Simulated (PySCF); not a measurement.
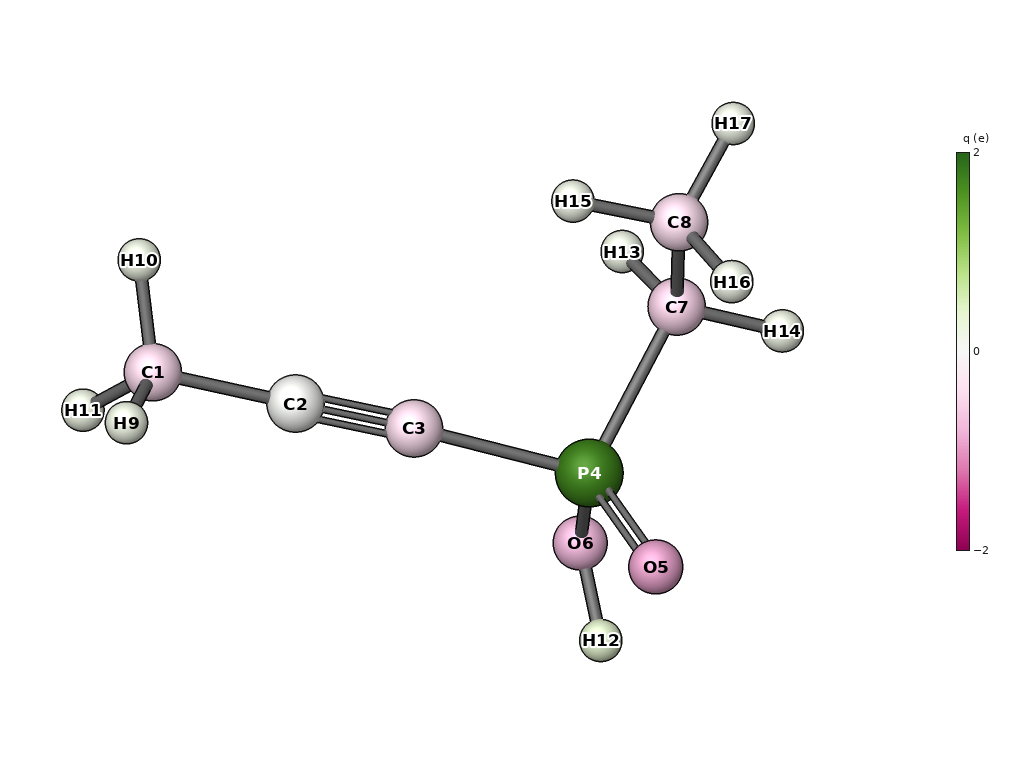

Atoms are coloured by their IAO charges. The geometry was computed by an optimisation with GFN2-xTB. No frequency run is at hand to confirm it as a minimum. Method: PBE0/pcSseg-1, gas phase (PySCF 2.14.0).

Which atom carries the highest charge (most positive or least negative)?

Answer. P4 (1.73 e).

And the lowest?

Answer. O5 (−0.90 e).

Give the IAO charges atom by atom.

```csv
atom,value (e)
C1,−0.44
C2,0.03
C3,−0.41
P4,1.73
O5,−0.90
O6,−0.77
C7,−0.51
C8,−0.42
H9,0.18
H10,0.18
H11,0.18
H12,0.38
H13,0.16
H14,0.16
H15,0.14
H16,0.16
H17,0.15
```

The geometry is semi-empirical. Around P such bond lengths and angles can be off by a tenth of an ångström or more and by several degrees, and values that hang on the shape move with them.

Run time: the PBE0/pcSseg-1 NMR shielding run behind this (17 atoms in its input) needed 1.7 min on one thread (processor not recorded).
